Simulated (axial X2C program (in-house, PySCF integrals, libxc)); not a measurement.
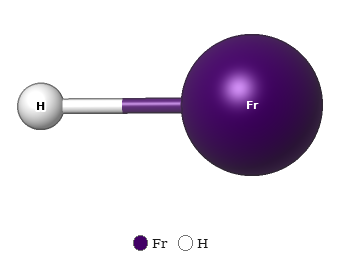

**Figure 1.** The molecule at the reference distance of 2.668 Å.

**FrH⁻: relativistic diatomic calculation**

System: FrH⁻, single determinant with Ω = 1/2.
Method: BHandHLYP, two-component X2C with atomic mean-field Coulomb and Gaunt terms, Fr dyall-acv3z, H dyall-av3z (cores contracted) (axial X2C program (in-house, PySCF integrals, libxc)).

Results in brief:

- outcome: converged; a filled level lies above zero
- bond length rₑ: 2.699 Å
- ωₑ: 702.8 cm⁻¹
- energy at the minimum: −24281.05024 hartree
- depth below the fragments: 1.26 eV
- hardware: 1 thread of Arm Neoverse V2, 24 GiB of memory available, shared host
- wall time: 13 s
- peak memory: 0.76 GiB

Notes:

The highest filled level (BHandHLYP, up to 0.27 eV) lies above zero. That is common for anions, where the functional's self-interaction leaves the outer electrons unbound; only the finite basis holds them, so such levels depend on it. Caveats: 8 of the 10 points asked for were kept.

Input:
```
{"zs": [87, 1], "q": -1, "bas": ["dyall-acv3z", "dyall-av3z"], "levels": ["PBE0", "HF", "BHandHLYP"], "cc": true, "r0": 2.55, "thr": -2.0, "nmax": 90, "npts": 10, "nst": 2, "ntry": 6}
```

The line is the task of a batch: nuclear charges, charge, bases, the levels to run, a first guess of the distance and further settings. This report covers BHandHLYP with spin-orbit coupling. The log is that of the reference distance 2.668 Å.

Launched within a batch (the task file carries these settings):
```bash
python <driver script> task.json out
```

The program's output:
```
two-component X2C + atomic mean field  BHandHLYP
basis functions 216  fitting functions 1094  grid points 5079
iter        total energy     max residual
   1     -24281.047314708     4.17e-01
   2     -24281.050107939     3.31e-03
   3     -24281.050173128     1.23e-02
   4     -24281.050189655     1.65e-03
   5     -24281.050197030     4.26e-03
   6     -24281.050201839     2.76e-03
   7     -24281.050204634     1.26e-04
   8     -24281.050205244     5.23e-04
   9     -24281.050205593     3.66e-04
  10     -24281.050205771     3.90e-05
  11     -24281.050205895     2.00e-04
  12     -24281.050205985     1.83e-04
  13     -24281.050206031     6.58e-05
  14     -24281.050206047     1.49e-05
  15     -24281.050206053     3.28e-05
  16     -24281.050206056     2.15e-05
  17     -24281.050206058     2.92e-06
converged
one-electron -33089.85354364  Coulomb 9255.76037067  exact exchange -216.35762195  xc functional -222.88205651  nuclear repulsion 17.25577862  atomic mean-field constant -24.97313324
```

The points of the curve:

| R (Å) | E (hartree) | dipole (D; origin at the first atom, positive when the second is positive) | highest filled (eV) | lowest empty (eV) |
| --- | --- | --- | --- | --- |
| 2.428 | −24281.046997 | 6.32 | 0.27 | 0.98 |
| 2.508 | −24281.048753 | 5.34 | 0.26 | 0.99 |
| 2.588 | −24281.049776 | 4.38 | 0.25 | 1.00 |
| 2.668 | −24281.050206 | 3.45 | 0.24 | 1.00 |
| 2.761 | −24281.050119 | 2.38 | 0.22 | 1.01 |
| 2.855 | −24281.049544 | 1.36 | 0.20 | 1.02 |
| 2.975 | −24281.048285 | 0.10 | 0.18 | 1.03 |
| 3.122 | −24281.046216 | −1.36 | 0.14 | 1.04 |

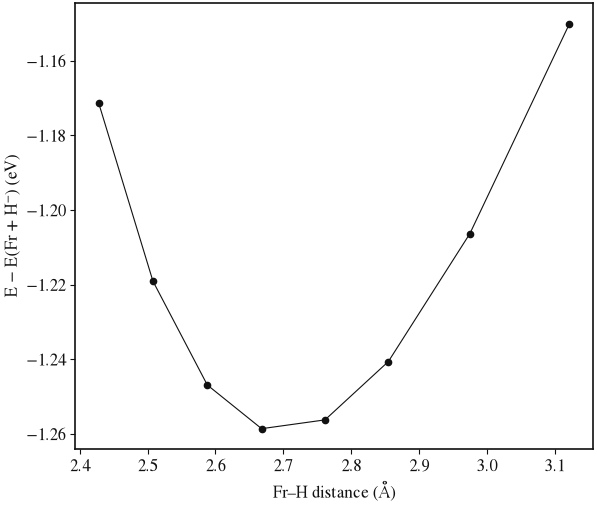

**Figure 2.** Energy at 8 bond lengths, for one set of occupations held fixed; the line joins the points. A polynomial of degree 6 through 8 points gives rₑ = 2.699 Å, ωₑ = 702.8 cm⁻¹, ωₑxₑ = 15 cm⁻¹ and Bₑ = 2.306 cm⁻¹. The minimum lies 1.26 eV below Fr + H⁻, each computed as one determinant at the same level.

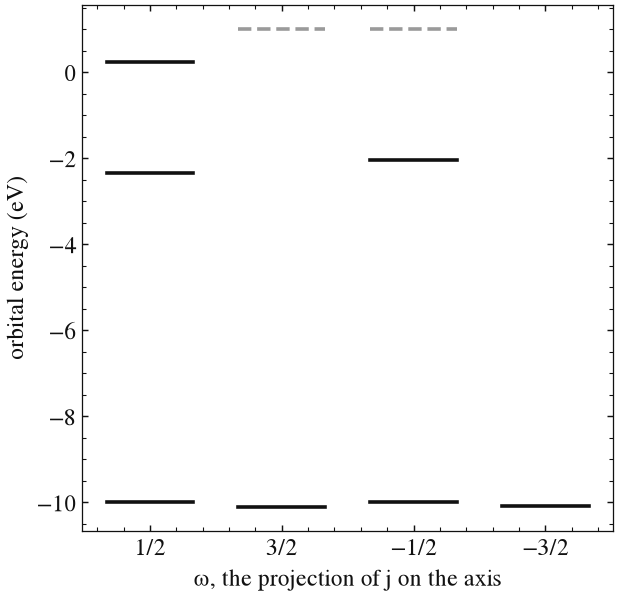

**Figure 3.** Orbital energies near the frontier at 2.67 Å, filled (solid) and empty (dashed). The highest filled spinor (1/2; 61 % Fr s, 34 % Fr p) lies at 0.24 eV, the lowest empty one (−1/2; 100 % Fr p) at 1.00 eV. A filled level above zero is held only by the finite basis .
